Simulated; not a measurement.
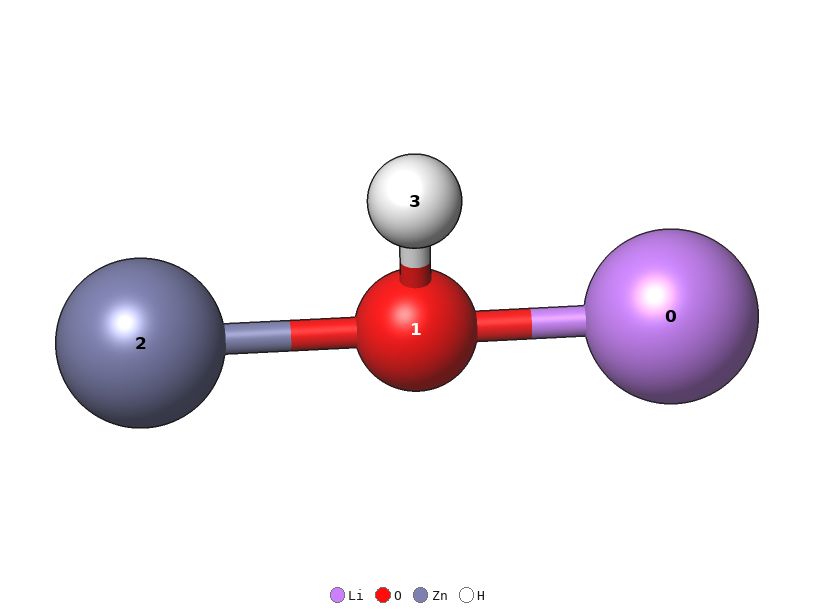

Starting geometry of the run. Atoms are numbered from 0, in the order of the input.

Input file:

```yaml
crystal:
  periodic: [false, false, false]
  atoms:
    - {symbol: Li, position_ang: [-2.195483, 0.925380, 0.588827]}
    - {symbol: O, position_ang: [-0.755720, 0.321959, 0.203979]}
    - {symbol: Zn, position_ang: [0.795447, -0.335211, -0.213318]}
    - {symbol: H, position_ang: [-0.568767, 0.137992, 1.137845]}
basis:
  gaussian: {orbitals: def2-SVP}
hamiltonian: {xc: pbe, dispersion: d4}
relax: {f_tol: 0.03, max_steps: 250}
```

It was started with:

```sh
dft run in.yaml --threads 2 --pin off --events-out ev --progress --plain --max-ram 4352MiB
```

Output (its end):

```
695 factors; their error is unknown
mean field -50669.64364191 eV, -1862.0750587221 hartree, gradient 2.5e-5 eV, S^2 0.000000; 1 other end points of the search recorded, 0 dependent functions left out
the calculation of the forces begins
reference -50669.64369195 eV, -1862.0750605610 hartree; 21, 21 occupied and 38, 38 virtual orbitals, 695 factors
Total energy: -50669.68822449 eV, -1862.0766971018 hartree
Atom 0 at    -1.921647     0.882166    -0.175094 Å, force    -0.011305     0.005419    -0.008045 eV/Å
Atom 1 at    -0.838618     0.282846     0.903112 Å, force     0.013929    -0.005572     0.008193 eV/Å
Atom 2 at     0.450638    -0.124575    -0.742446 Å, force     0.002551    -0.000688    -0.005717 eV/Å
Atom 3 at    -0.414896     0.009682     1.731762 Å, force    -0.005175     0.000841     0.005570 eV/Å
Dipole moment:    -0.703334     0.301465     0.150211 e Å
```

The run behind this (4 atoms in its input) took 14 s of wall time on 2 threads of Arm Neoverse V2. The host was shared, so the time is rough. The program was a development build.
